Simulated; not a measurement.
**CH7BFOP: molecular dynamics (part 1 of 5)**

- system: CH7BFOP
- method: RHF/6-31G*

It belongs to a series of runs on one base structure; here: dynamics from the highest image of the converged band. Figures and captions count atoms from 1; the log counts them from 0 in places.

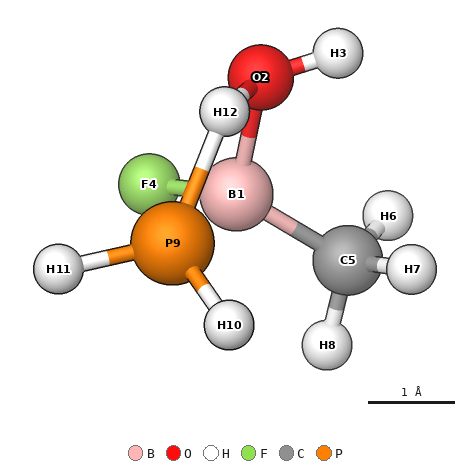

**Figure 1.** The structure as given in the input (ball-and-stick view, seen at a tilt; atoms are numbered from 1 in the order of the input). Bond lengths as drawn: B–C 1.59 Å, B–F 1.35 Å, B–O 1.54 Å, C–H 1.09 Å, H–O 0.95 to 1.26 Å and H–P 1.39 to 1.68 Å.

Input file
```yaml
crystal:
  periodic: [false, false, false]
  atoms:
    - { symbol: B, position_ang: [-0.032739, 0.163186, 0.032991] }
    - { symbol: O, position_ang: [-0.02101, -0.327082, 1.496101] }
    - { symbol: H, position_ang: [-0.842327, -0.693221, 1.805331] }
    - { symbol: F, position_ang: [1.003004, -0.389229, -0.635631] }
    - { symbol: C, position_ang: [-1.473648, 0.126983, -0.646288] }
    - { symbol: H, position_ang: [-1.806975, -0.904052, -0.768764] }
    - { symbol: H, position_ang: [-2.23773, 0.650717, -0.074389] }
    - { symbol: H, position_ang: [-1.449028, 0.570023, -1.637059] }
    - { symbol: P, position_ang: [0.549696, 2.081316, 0.834111] }
    - { symbol: H, position_ang: [-0.319388, 3.166578, 0.765911] }
    - { symbol: H, position_ang: [1.7888, 2.651822, 0.563377] }
    - { symbol: H, position_ang: [0.291748, 0.821358, 1.907609] }
basis:
  gaussian: { orbitals: "6-31G*" }
hamiltonian:
  xc: hf
md:
  timestep: 0.5
  n_steps: 200
  ensemble: nve
  temperature: 100.0
  initial_velocities: maxwell_boltzmann
  seed: 8634
```

Machine: 1 thread of Arm Neoverse V2, 24 GiB of memory available, shared host.

Launched with:
```bash
dft run input.yaml --threads 1 --pin off --max-ram 2048MiB --backend cpu --events-out ev --progress --plain --runs-dir out
```

Output
```
Engine: dft, aarch64-unknown-linux-gnu
Functional definition: HF
  exchange = exact_x
  correlation = 0
1014 factors; integrals over basis functions are off by at most 6.1e-4 eV
mean field evaluation 1: about -15823.9306 eV, gradient 3.8e1 eV
mean field evaluation 2: about -15824.0022 eV, gradient 3.8e1 eV
mean field evaluation 4: about -15827.2253 eV, gradient 3.8e0 eV
mean field evaluation 8: about -15827.2743 eV, gradient 2.9e-4 eV
mean field -15827.27434677 eV, -581.6416041319 hartree, gradient 1.0e-5 eV, S^2 0.000000; 0 other end points of the search recorded, 0 dependent functions left out
the calculation of the forces begins
reference -15827.27434677 eV, -581.6416041319 hartree; 25, 25 occupied and 68, 68 virtual orbitals, 1014 factors
md step     0: t =     0.00 fs  T =   100.0 K  F+E_penalty+E_count = -15827.27434677 eV  E_kin = 0.129260 eV  conserved = -15827.14508677 eV  (34 SCF iters)
these checks for a lower state are left out or cut short: starts, cluster_reference, orbital_swaps, neighbouring_geometries, increment
1014 factors; integrals over basis functions are off by at most 6.1e-4 eV
mean field evaluation 16: about -15827.2722 eV, gradient 1.9e-5 eV
mean field -15827.27218832 eV, -581.6415248103 hartree, gradient 1.9e-5 eV, S^2 0.000000; 0 other end points of the search recorded, 0 dependent functions left out
the calculation of the forces begins
reference -15827.27218832 eV, -581.6415248103 hartree; 25, 25 occupied and 68, 68 virtual orbitals, 1014 factors
md step     1: t =     0.50 fs  T =    98.4 K  F+E_penalty+E_count = -15827.27218832 eV  E_kin = 0.127139 eV  conserved = -15827.14504958 eV  (26 SCF iters)
[... from here on the SCF iterations and repeated set-up lines of each step are left out, up to the last step ...]
md step     2: t =     1.00 fs  T =    93.9 K  F+E_penalty+E_count = -15827.26632807 eV  E_kin = 0.121384 eV  conserved = -15827.14494438 eV  (26 SCF iters)
md step     3: t =     1.50 fs  T =    87.9 K  F+E_penalty+E_count = -15827.25841612 eV  E_kin = 0.113604 eV  conserved = -15827.14481261 eV  (26 SCF iters)
md step     4: t =     2.00 fs  T =    81.9 K  F+E_penalty+E_count = -15827.25051209 eV  E_kin = 0.105806 eV  conserved = -15827.14470638 eV  (27 SCF iters)
md step     5: t =     2.50 fs  T =    77.1 K  F+E_penalty+E_count = -15827.24428025 eV  E_kin = 0.099617 eV  conserved = -15827.14466352 eV  (27 SCF iters)
md step     6: t =     3.00 fs  T =    74.0 K  F+E_penalty+E_count = -15827.24040623 eV  E_kin = 0.095716 eV  conserved = -15827.14469001 eV  (27 SCF iters)
md step     7: t =     3.50 fs  T =    72.5 K  F+E_penalty+E_count = -15827.23850043 eV  E_kin = 0.093740 eV  conserved = -15827.14476054 eV  (25 SCF iters)
md step     8: t =     4.00 fs  T =    71.7 K  F+E_penalty+E_count = -15827.23748159 eV  E_kin = 0.092647 eV  conserved = -15827.14483508 eV  (26 SCF iters)
md step     9: t =     4.50 fs  T =    70.6 K  F+E_penalty+E_count = -15827.23619232 eV  E_kin = 0.091313 eV  conserved = -15827.14487923 eV  (26 SCF iters)
md step    10: t =     5.00 fs  T =    68.9 K  F+E_penalty+E_count = -15827.23393580 eV  E_kin = 0.089059 eV  conserved = -15827.14487718 eV  (26 SCF iters)
md step    11: t =     5.50 fs  T =    66.5 K  F+E_penalty+E_count = -15827.23073249 eV  E_kin = 0.085900 eV  conserved = -15827.14483240 eV  (25 SCF iters)
md step    12: t =     6.00 fs  T =    63.8 K  F+E_penalty+E_count = -15827.22727263 eV  E_kin = 0.082511 eV  conserved = -15827.14476184 eV  (25 SCF iters)
md step    13: t =     6.50 fs  T =    61.9 K  F+E_penalty+E_count = -15827.22465994 eV  E_kin = 0.079974 eV  conserved = -15827.14468580 eV  (27 SCF iters)
md step    14: t =     7.00 fs  T =    61.5 K  F+E_penalty+E_count = -15827.22409289 eV  E_kin = 0.079472 eV  conserved = -15827.14462070 eV  (27 SCF iters)
md step    15: t =     7.50 fs  T =    63.5 K  F+E_penalty+E_count = -15827.22660525 eV  E_kin = 0.082031 eV  conserved = -15827.14457425 eV  (28 SCF iters)
md step    16: t =     8.00 fs  T =    68.4 K  F+E_penalty+E_count = -15827.23294318 eV  E_kin = 0.088398 eV  conserved = -15827.14454506 eV  (28 SCF iters)
md step    17: t =     8.50 fs  T =    76.6 K  F+E_penalty+E_count = -15827.24359160 eV  E_kin = 0.099067 eV  conserved = -15827.14452504 eV  (27 SCF iters)
md step    18: t =     9.00 fs  T =    88.5 K  F+E_penalty+E_count = -15827.25890443 eV  E_kin = 0.114400 eV  conserved = -15827.14450485 eV  (33 SCF iters)
md step    19: t =     9.50 fs  T =   104.3 K  F+E_penalty+E_count = -15827.27925353 eV  E_kin = 0.134772 eV  conserved = -15827.14448145 eV  (33 SCF iters)
md step    20: t =    10.00 fs  T =   124.3 K  F+E_penalty+E_count = -15827.30510470 eV  E_kin = 0.160643 eV  conserved = -15827.14446127 eV  (33 SCF iters)
md step    21: t =    10.50 fs  T =   148.9 K  F+E_penalty+E_count = -15827.33695498 eV  E_kin = 0.192487 eV  conserved = -15827.14446799 eV  (33 SCF iters)
md step    22: t =    11.00 fs  T =   178.3 K  F+E_penalty+E_count = -15827.37502418 eV  E_kin = 0.230469 eV  conserved = -15827.14455521 eV  (32 SCF iters)
md step    23: t =    11.50 fs  T =   211.7 K  F+E_penalty+E_count = -15827.41852263 eV  E_kin = 0.273706 eV  conserved = -15827.14481705 eV  (32 SCF iters)
md step    24: t =    12.00 fs  T =   246.8 K  F+E_penalty+E_count = -15827.46437344 eV  E_kin = 0.319008 eV  conserved = -15827.14536519 eV  (34 SCF iters)
md step    25: t =    12.50 fs  T =   278.2 K  F+E_penalty+E_count = -15827.50579774 eV  E_kin = 0.359577 eV  conserved = -15827.14622042 eV  (31 SCF iters)
md step    26: t =    13.00 fs  T =   298.1 K  F+E_penalty+E_count = -15827.53239322 eV  E_kin = 0.385286 eV  conserved = -15827.14710714 eV  (32 SCF iters)
md step    27: t =    13.50 fs  T =   299.6 K  F+E_penalty+E_count = -15827.53455375 eV  E_kin = 0.387236 eV  conserved = -15827.14731773 eV  (32 SCF iters)
md step    28: t =    14.00 fs  T =   284.3 K  F+E_penalty+E_count = -15827.51355560 eV  E_kin = 0.367443 eV  conserved = -15827.14611306 eV  (33 SCF iters)
md step    29: t =    14.50 fs  T =   268.3 K  F+E_penalty+E_count = -15827.49070888 eV  E_kin = 0.346827 eV  conserved = -15827.14388230 eV  (33 SCF iters)
md step    30: t =    15.00 fs  T =   276.3 K  F+E_penalty+E_count = -15827.49979361 eV  E_kin = 0.357153 eV  conserved = -15827.14264013 eV  (33 SCF iters)
md step    31: t =    15.50 fs  T =   320.7 K  F+E_penalty+E_count = -15827.55843921 eV  E_kin = 0.414507 eV  conserved = -15827.14393240 eV  (33 SCF iters)
md step    32: t =    16.00 fs  T =   387.6 K  F+E_penalty+E_count = -15827.64757044 eV  E_kin = 0.500951 eV  conserved = -15827.14661896 eV  (32 SCF iters)
md step    33: t =    16.50 fs  T =   447.8 K  F+E_penalty+E_count = -15827.72725059 eV  E_kin = 0.578848 eV  conserved = -15827.14840219 eV  (33 SCF iters)
md step    34: t =    17.00 fs  T =   480.3 K  F+E_penalty+E_count = -15827.76920333 eV  E_kin = 0.620793 eV  conserved = -15827.14841004 eV  (33 SCF iters)
md step    35: t =    17.50 fs  T =   482.6 K  F+E_penalty+E_count = -15827.77100751 eV  E_kin = 0.623755 eV  conserved = -15827.14725258 eV  (33 SCF iters)
md step    36: t =    18.00 fs  T =   466.4 K  F+E_penalty+E_count = -15827.74870638 eV  E_kin = 0.602887 eV  conserved = -15827.14581967 eV  (33 SCF iters)
md step    37: t =    18.50 fs  T =   448.1 K  F+E_penalty+E_count = -15827.72380848 eV  E_kin = 0.579166 eV  conserved = -15827.14464217 eV  (32 SCF iters)
md step    38: t =    19.00 fs  T =   441.6 K  F+E_penalty+E_count = -15827.71472687 eV  E_kin = 0.570832 eV  conserved = -15827.14389440 eV  (32 SCF iters)
md step    39: t =    19.50 fs  T =   456.4 K  F+E_penalty+E_count = -15827.73347474 eV  E_kin = 0.589886 eV  conserved = -15827.14358910 eV  (33 SCF iters)
md step    40: t =    20.00 fs  T =   496.1 K  F+E_penalty+E_count = -15827.78503990 eV  E_kin = 0.641304 eV  conserved = -15827.14373587 eV  (32 SCF iters)
md step    41: t =    20.50 fs  T =   559.1 K  F+E_penalty+E_count = -15827.86708180 eV  E_kin = 0.722666 eV  conserved = -15827.14441551 eV  (33 SCF iters)
md step    42: t =    21.00 fs  T =   636.8 K  F+E_penalty+E_count = -15827.96884926 eV  E_kin = 0.823102 eV  conserved = -15827.14574708 eV  (32 SCF iters)
md step    43: t =    21.50 fs  T =   713.5 K  F+E_penalty+E_count = -15828.06991371 eV  E_kin = 0.922213 eV  conserved = -15827.14770022 eV  (32 SCF iters)
md step    44: t =    22.00 fs  T =   767.5 K  F+E_penalty+E_count = -15828.14172533 eV  E_kin = 0.992023 eV  conserved = -15827.14970236 eV  (32 SCF iters)
md step    45: t =    22.50 fs  T =   779.3 K  F+E_penalty+E_count = -15828.15766055 eV  E_kin = 1.007374 eV  conserved = -15827.15028638 eV  (34 SCF iters)
md step    46: t =    23.00 fs  T =   748.4 K  F+E_penalty+E_count = -15828.11519217 eV  E_kin = 0.967365 eV  conserved = -15827.14782737 eV  (31 SCF iters)
md step    47: t =    23.50 fs  T =   706.6 K  F+E_penalty+E_count = -15828.05659789 eV  E_kin = 0.913319 eV  conserved = -15827.14327896 eV  (31 SCF iters)
md step    48: t =    24.00 fs  T =   703.3 K  F+E_penalty+E_count = -15828.05031783 eV  E_kin = 0.909021 eV  conserved = -15827.14129668 eV  (31 SCF iters)
md step    49: t =    24.50 fs  T =   758.5 K  F+E_penalty+E_count = -15828.12485164 eV  E_kin = 0.980386 eV  conserved = -15827.14446554 eV  (32 SCF iters)
md step    50: t =    25.00 fs  T =   839.6 K  F+E_penalty+E_count = -15828.23429459 eV  E_kin = 1.085234 eV  conserved = -15827.14906047 eV  (32 SCF iters)
md step    51: t =    25.50 fs  T =   895.8 K  F+E_penalty+E_count = -15828.30877188 eV  E_kin = 1.157931 eV  conserved = -15827.15084087 eV  (31 SCF iters)
md step    52: t =    26.00 fs  T =   902.5 K  F+E_penalty+E_count = -15828.31616207 eV  E_kin = 1.166514 eV  conserved = -15827.14964802 eV  (31 SCF iters)
md step    53: t =    26.50 fs  T =   868.1 K  F+E_penalty+E_count = -15828.26942085 eV  E_kin = 1.122067 eV  conserved = -15827.14735407 eV  (31 SCF iters)
md step    54: t =    27.00 fs  T =   816.9 K  F+E_penalty+E_count = -15828.20121756 eV  E_kin = 1.055873 eV  conserved = -15827.14534441 eV  (32 SCF iters)
md step    55: t =    27.50 fs  T =   772.2 K  F+E_penalty+E_count = -15828.14227217 eV  E_kin = 0.998191 eV  conserved = -15827.14408102 eV  (32 SCF iters)
md step    56: t =    28.00 fs  T =   749.7 K  F+E_penalty+E_count = -15828.11269010 eV  E_kin = 0.969118 eV  conserved = -15827.14357196 eV  (32 SCF iters)
md step    57: t =    28.50 fs  T =   755.8 K  F+E_penalty+E_count = -15828.12072513 eV  E_kin = 0.976946 eV  conserved = -15827.14377957 eV  (32 SCF iters)
md step    58: t =    29.00 fs  T =   787.7 K  F+E_penalty+E_count = -15828.16297625 eV  E_kin = 1.018218 eV  conserved = -15827.14475845 eV  (32 SCF iters)
md step    59: t =    29.50 fs  T =   833.4 K  F+E_penalty+E_count = -15828.22382012 eV  E_kin = 1.077266 eV  conserved = -15827.14655437 eV  (32 SCF iters)
md step    60: t =    30.00 fs  T =   871.7 K  F+E_penalty+E_count = -15828.27563477 eV  E_kin = 1.126754 eV  conserved = -15827.14888114 eV  (32 SCF iters)
md step    61: t =    30.50 fs  T =   877.3 K  F+E_penalty+E_count = -15828.28469401 eV  E_kin = 1.134041 eV  conserved = -15827.15065290 eV  (31 SCF iters)
md step    62: t =    31.00 fs  T =   834.7 K  F+E_penalty+E_count = -15828.22889585 eV  E_kin = 1.078906 eV  conserved = -15827.14999016 eV  (31 SCF iters)
md step    63: t =    31.50 fs  T =   757.0 K  F+E_penalty+E_count = -15828.12458209 eV  E_kin = 0.978516 eV  conserved = -15827.14606627 eV  (32 SCF iters)
md step    64: t =    32.00 fs  T =   689.9 K  F+E_penalty+E_count = -15828.03378488 eV  E_kin = 0.891800 eV  conserved = -15827.14198460 eV  (32 SCF iters)
md step    65: t =    32.50 fs  T =   676.2 K  F+E_penalty+E_count = -15828.01655457 eV  E_kin = 0.874109 eV  conserved = -15827.14244597 eV  (32 SCF iters)
md step    66: t =    33.00 fs  T =   711.6 K  F+E_penalty+E_count = -15828.06652693 eV  E_kin = 0.919848 eV  conserved = -15827.14667894 eV  (32 SCF iters)
md step    67: t =    33.50 fs  T =   751.5 K  F+E_penalty+E_count = -15828.12117532 eV  E_kin = 0.971424 eV  conserved = -15827.14975181 eV  (33 SCF iters)
md step    68: t =    34.00 fs  T =   758.6 K  F+E_penalty+E_count = -15828.13023282 eV  E_kin = 0.980600 eV  conserved = -15827.14963289 eV  (32 SCF iters)
md step    69: t =    34.50 fs  T =   728.3 K  F+E_penalty+E_count = -15828.08913988 eV  E_kin = 0.941395 eV  conserved = -15827.14774493 eV  (32 SCF iters)
md step    70: t =    35.00 fs  T =   678.2 K  F+E_penalty+E_count = -15828.02246526 eV  E_kin = 0.876669 eV  conserved = -15827.14579668 eV  (32 SCF iters)
md step    71: t =    35.50 fs  T =   630.0 K  F+E_penalty+E_count = -15827.95876078 eV  E_kin = 0.814297 eV  conserved = -15827.14446356 eV  (32 SCF iters)
md step    72: t =    36.00 fs  T =   599.5 K  F+E_penalty+E_count = -15827.91872723 eV  E_kin = 0.774970 eV  conserved = -15827.14375737 eV  (32 SCF iters)
md step    73: t =    36.50 fs  T =   595.7 K  F+E_penalty+E_count = -15827.91358681 eV  E_kin = 0.769985 eV  conserved = -15827.14360153 eV  (33 SCF iters)
md step    74: t =    37.00 fs  T =   620.1 K  F+E_penalty+E_count = -15827.94562651 eV  E_kin = 0.801565 eV  conserved = -15827.14406181 eV  (32 SCF iters)
md step    75: t =    37.50 fs  T =   666.8 K  F+E_penalty+E_count = -15828.00722458 eV  E_kin = 0.861938 eV  conserved = -15827.14528641 eV  (32 SCF iters)
md step    76: t =    38.00 fs  T =   721.0 K  F+E_penalty+E_count = -15828.07917450 eV  E_kin = 0.931925 eV  conserved = -15827.14724903 eV  (32 SCF iters)
md step    77: t =    38.50 fs  T =   760.5 K  F+E_penalty+E_count = -15828.13229686 eV  E_kin = 0.982978 eV  conserved = -15827.14931889 eV  (31 SCF iters)
md step    78: t =    39.00 fs  T =   764.8 K  F+E_penalty+E_count = -15828.13850697 eV  E_kin = 0.988558 eV  conserved = -15827.14994886 eV  (31 SCF iters)
md step    79: t =    39.50 fs  T =   732.3 K  F+E_penalty+E_count = -15828.09417234 eV  E_kin = 0.946598 eV  conserved = -15827.14757409 eV  (31 SCF iters)
md step    80: t =    40.00 fs  T =   693.5 K  F+E_penalty+E_count = -15828.03979994 eV  E_kin = 0.896398 eV  conserved = -15827.14340181 eV  (31 SCF iters)
md step    81: t =    40.50 fs  T =   693.2 K  F+E_penalty+E_count = -15828.03801518 eV  E_kin = 0.896013 eV  conserved = -15827.14200231 eV  (32 SCF iters)
md step    82: t =    41.00 fs  T =   745.6 K  F+E_penalty+E_count = -15828.10905322 eV  E_kin = 0.963805 eV  conserved = -15827.14524849 eV  (32 SCF iters)
md step    83: t =    41.50 fs  T =   817.5 K  F+E_penalty+E_count = -15828.20585195 eV  E_kin = 1.056706 eV  conserved = -15827.14914616 eV  (31 SCF iters)
md step    84: t =    42.00 fs  T =   865.1 K  F+E_penalty+E_count = -15828.26826991 eV  E_kin = 1.118165 eV  conserved = -15827.15010508 eV  (31 SCF iters)
md step    85: t =    42.50 fs  T =   872.3 K  F+E_penalty+E_count = -15828.27613761 eV  E_kin = 1.127524 eV  conserved = -15827.14861366 eV  (31 SCF iters)
md step    86: t =    43.00 fs  T =   851.4 K  F+E_penalty+E_count = -15828.24706318 eV  E_kin = 1.100456 eV  conserved = -15827.14660707 eV  (32 SCF iters)
md step    87: t =    43.50 fs  T =   823.5 K  F+E_penalty+E_count = -15828.20961339 eV  E_kin = 1.064497 eV  conserved = -15827.14511658 eV  (32 SCF iters)
md step    88: t =    44.00 fs  T =   806.4 K  F+E_penalty+E_count = -15828.18655505 eV  E_kin = 1.042302 eV  conserved = -15827.14425302 eV  (32 SCF iters)
md step    89: t =    44.50 fs  T =   810.4 K  F+E_penalty+E_count = -15828.19148522 eV  E_kin = 1.047570 eV  conserved = -15827.14391507 eV  (34 SCF iters)
md step    90: t =    45.00 fs  T =   839.7 K  F+E_penalty+E_count = -15828.22952464 eV  E_kin = 1.085374 eV  conserved = -15827.14415061 eV  (33 SCF iters)
md step    91: t =    45.50 fs  T =   890.8 K  F+E_penalty+E_count = -15828.29652170 eV  E_kin = 1.151404 eV  conserved = -15827.14511776 eV  (33 SCF iters)
md step    92: t =    46.00 fs  T =   951.8 K  F+E_penalty+E_count = -15828.37708359 eV  E_kin = 1.230233 eV  conserved = -15827.14685052 eV  (33 SCF iters)
md step    93: t =    46.50 fs  T =  1002.7 K  F+E_penalty+E_count = -15828.44503445 eV  E_kin = 1.296142 eV  conserved = -15827.14889277 eV  (33 SCF iters)
md step    94: t =    47.00 fs  T =  1022.6 K  F+E_penalty+E_count = -15828.47171729 eV  E_kin = 1.321750 eV  conserved = -15827.14996727 eV  (32 SCF iters)
md step    95: t =    47.50 fs  T =  1003.6 K  F+E_penalty+E_count = -15828.44580067 eV  E_kin = 1.297312 eV  conserved = -15827.14848867 eV  (32 SCF iters)
md step    96: t =    48.00 fs  T =   966.8 K  F+E_penalty+E_count = -15828.39450773 eV  E_kin = 1.249705 eV  conserved = -15827.14480288 eV  (32 SCF iters)
md step    97: t =    48.50 fs  T =   952.9 K  F+E_penalty+E_count = -15828.37435219 eV  E_kin = 1.231760 eV  conserved = -15827.14259176 eV  (32 SCF iters)
md step    98: t =    49.00 fs  T =   985.0 K  F+E_penalty+E_count = -15828.41782878 eV  E_kin = 1.273264 eV  conserved = -15827.14456489 eV  (32 SCF iters)
md step    99: t =    49.50 fs  T =  1043.4 K  F+E_penalty+E_count = -15828.49677151 eV  E_kin = 1.348658 eV  conserved = -15827.14811357 eV  (32 SCF iters)
md step   100: t =    50.00 fs  T =  1089.1 K  F+E_penalty+E_count = -15828.55739645 eV  E_kin = 1.407808 eV  conserved = -15827.14958879 eV  (32 SCF iters)
md step   101: t =    50.50 fs  T =  1101.4 K  F+E_penalty+E_count = -15828.57255239 eV  E_kin = 1.423711 eV  conserved = -15827.14884118 eV  (32 SCF iters)
md step   102: t =    51.00 fs  T =  1083.7 K  F+E_penalty+E_count = -15828.54833014 eV  E_kin = 1.400841 eV  conserved = -15827.14748959 eV  (32 SCF iters)
md step   103: t =    51.50 fs  T =  1049.4 K  F+E_penalty+E_count = -15828.50282017 eV  E_kin = 1.356440 eV  conserved = -15827.14638008 eV  (32 SCF iters)
md step   104: t =    52.00 fs  T =  1011.2 K  F+E_penalty+E_count = -15828.45260009 eV  E_kin = 1.307109 eV  conserved = -15827.14549093 eV  (32 SCF iters)
md step   105: t =    52.50 fs  T =   979.9 K  F+E_penalty+E_count = -15828.41141974 eV  E_kin = 1.266672 eV  conserved = -15827.14474792 eV  (34 SCF iters)
md step   106: t =    53.00 fs  T =   964.1 K  F+E_penalty+E_count = -15828.39054720 eV  E_kin = 1.246195 eV  conserved = -15827.14435217 eV  (34 SCF iters)
md step   107: t =    53.50 fs  T =   967.8 K  F+E_penalty+E_count = -15828.39564356 eV  E_kin = 1.251012 eV  conserved = -15827.14463138 eV  (33 SCF iters)
md step   108: t =    54.00 fs  T =   987.3 K  F+E_penalty+E_count = -15828.42197487 eV  E_kin = 1.276190 eV  conserved = -15827.14578455 eV  (35 SCF iters)
md step   109: t =    54.50 fs  T =  1009.1 K  F+E_penalty+E_count = -15828.45194613 eV  E_kin = 1.304351 eV  conserved = -15827.14759464 eV  (33 SCF iters)
md step   110: t =    55.00 fs  T =  1013.7 K  F+E_penalty+E_count = -15828.45944006 eV  E_kin = 1.310310 eV  conserved = -15827.14912999 eV  (33 SCF iters)
md step   111: t =    55.50 fs  T =   987.1 K  F+E_penalty+E_count = -15828.42477164 eV  E_kin = 1.275883 eV  conserved = -15827.14888819 eV  (32 SCF iters)
md step   112: t =    56.00 fs  T =   936.0 K  F+E_penalty+E_count = -15828.35615787 eV  E_kin = 1.209884 eV  conserved = -15827.14627361 eV  (33 SCF iters)
md step   113: t =    56.50 fs  T =   891.0 K  F+E_penalty+E_count = -15828.29517455 eV  E_kin = 1.151645 eV  conserved = -15827.14352913 eV  (32 SCF iters)
```

Cost: the run behind this (12 atoms in its input) took 5.9 min on one thread of Arm Neoverse V2. The machine was shared, and the program was a development build.
